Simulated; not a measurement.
A series of calculations on PaSiAg

### Relaxation

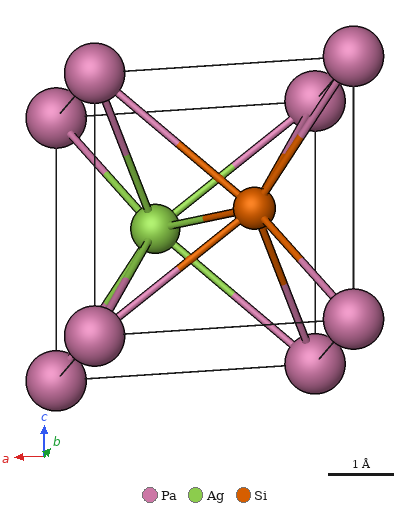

Starting structure of solid PaSiAg (built on the BaPtSb type) (coarse preliminary run). A ball-and-stick model of the cell of the calculation, seen from a free direction.

Case: volume 22.642 Å^3/atom.

The calculation used DFT PBEsol, scalar-relativistic, plane waves, PAW.

The input:
```yaml
crystal:
  lattice:
    - [4.3495396886, 0.0, 0.0]
    - [-2.1747698443, 3.7668118651, 0.0]
    - [0.0, 0.0, 4.1458852599]
  atoms:
    - { symbol: Pa, position: [0.0, 0.0, 0.0], spin: 0.05 }
    - { symbol: Ag, position: [0.6666666667, 0.3333333333, 0.5] }
    - { symbol: Si, position: [0.3333333333, 0.6666666667, 0.5] }
basis:
  ecutwfc: 420
  ecutrho_ratio: 4
kpoints:
  mp_grid: { grid: [6, 6, 4] }
hamiltonian:
  xc: pbesol
scf:
  occupations: { method: gaussian, width: 0.05 }
output:
  forces: true
  stress: true
  eigenvalues: true
  populations: true
magnetization:
  spin_polarized: true
relax:
  f_tol: 0.04
  max_steps: 40
  cell: { stress_tol: 0.4, fix: [volume] }
```

Run as
```bash
dft run input.yaml --threads 4 --pin off --max-ram 4096MiB --backend cpu --events-out ev --progress --plain --runs-dir out
```

Where does the relaxation end?

After 1 accepted move (2 points after the start) the energy has fallen by 0.4 meV per atom. All forces vanish by symmetry, so only the cell relaxes. Pressure: −12.06 GPa at the start and −12.17 GPa at the end. The SCF was repeated once at an unchanged geometry on a basis and grid sized afresh for the cell, which shifted the energy by less than 0.05 meV per atom at most. The atoms keep their places relative to the cell (all moves are under 0.005 Å). The drawn cell changes at constant volume: a = b 4.350 → 4.363 Å (+0.3 %), c 4.146 → 4.120 Å (−0.6 %). Near-neighbour distances that change, for instance: Ag2–Si3 2.511 → 2.519 Å. The space group stays P-6m2 (No. 187). The program noted that the starting moments weren't kept. The run took 8.5 s on 4 threads of Arm Neoverse V1, on a shared host, peak memory 0.47 GiB.

Final geometry:

```
Pa Ag Si
1.0
     4.36316    0.00000    0.00000
    -2.18158    3.77861    0.00000
     0.00000    0.00000    4.12003
Pa Ag Si
1 1 1
Direct
  0.00000 0.00000 0.00000
  0.66667 0.33333 0.50000
  0.33333 0.66667 0.50000
```

Limits of the set-up: the k-point mesh is coarse for a cell with partly filled bands.

### Relaxation

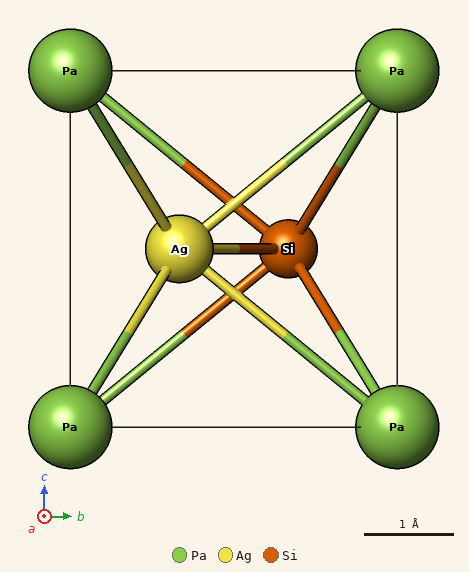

Starting structure of solid PaSiAg (built on the BaPtSb type) (coarse preliminary run). The picture is a ball-and-stick view of the cell of the calculation, seen along the a axis.

Case: volume 21.510 Å^3/atom.

These are results of DFT PBEsol, scalar-relativistic, plane waves, PAW, not measurements.

Input
```yaml
crystal:
  lattice:
    - [4.2891977147, 0.0, 0.0]
    - [-2.1445988573, 3.7145541828, 0.0]
    - [0.0, 0.0, 4.0501895432]
  atoms:
    - { symbol: Pa, position: [0.0, 0.0, 0.0], spin: 0.05 }
    - { symbol: Ag, position: [0.6666666667, 0.3333333333, 0.5] }
    - { symbol: Si, position: [0.3333333333, 0.6666666667, 0.5] }
basis:
  ecutwfc: 420
  ecutrho_ratio: 4
kpoints:
  mp_grid: { grid: [6, 6, 4] }
hamiltonian:
  xc: pbesol
scf:
  occupations: { method: gaussian, width: 0.05 }
output:
  forces: true
  stress: true
  eigenvalues: true
  populations: true
magnetization:
  spin_polarized: true
relax:
  f_tol: 0.04
  max_steps: 40
  cell: { stress_tol: 0.4, fix: [volume] }
```

Command:
```bash
dft run input.yaml --threads 4 --pin off --max-ram 4096MiB --backend cpu --events-out ev --progress --plain --runs-dir out
```

### What does the optimiser find from here?

The atoms keep their places relative to the cell (all moves are under 0.005 Å). The drawn cell changes at constant volume: a = b 4.289 → 4.306 Å (+0.4 %), c 4.050 → 4.019 Å (−0.8 %). Near-neighbour distances that change, for instance: Ag2–Si3 2.476 → 2.486 Å. The space group stays P-6m2 (No. 187). After 1 accepted move (2 points after the start) the energy has fallen by 0.7 meV per atom. All forces vanish by symmetry, so only the cell relaxes. The pressure goes from −7.97 to −8.15 GPa. The SCF was repeated once at an unchanged geometry on a basis and grid sized afresh for the cell, which shifted the energy by less than 0.05 meV per atom at most. The program noted that the starting moments weren't kept.

The structure at the end:

```
CELL_PARAMETERS angstrom
4.30607 0.00000 0.00000
-2.15303 3.72917 0.00000
0.00000 0.00000 4.01851
ATOMIC_POSITIONS crystal
Pa 0.00000 0.00000 0.00000
Ag 0.66667 0.33333 0.50000
Si 0.33333 0.66667 0.50000
```

Limits of the set-up: the k-point mesh is coarse for a cell with partly filled bands.

### A change

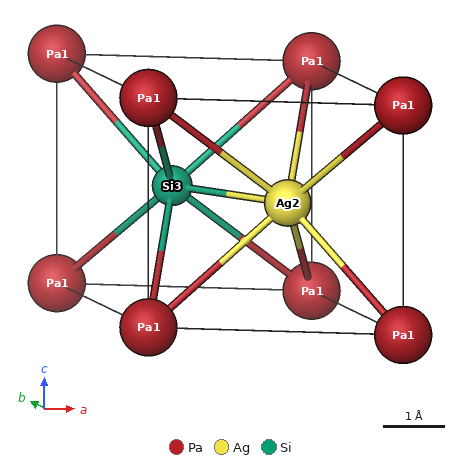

Reference structure: a crystal of PaSiAg (built on the BaPtSb type). Style: ball-and-stick. Shown: the cell of the calculation, slightly off an axis.

These are results of DFT PBEsol, scalar-relativistic, plane waves, PAW, not measurements. Settings: plane-wave cutoff 420 eV; k-point mesh 8 × 8 × 8; occupations gaussian; smearing width 0.05 eV; collinear spin.

Change: The volume is changed by −2.0 %. The cell's shape and the atoms are relaxed at that volume.

> What does the calculation give for the changed structure?

Cell: a = b 4.241 → 4.224 Å (−0.4 %), c 3.836 → 3.790 Å (−1.2 %). Volume −2.0 %. No atom moves by more than 0.005 Å relative to the cell. Among the bonded contacts that change: Pa–Si 3.110 → 3.088 Å, Ag–Pa 3.110 → 3.088 Å, Ag–Si 2.449 → 2.439 Å. The space group stays P-6m2 (No. 187). The energy rises by 3.3 meV per atom. The pressure goes from 0.0 to 2.7 GPa.
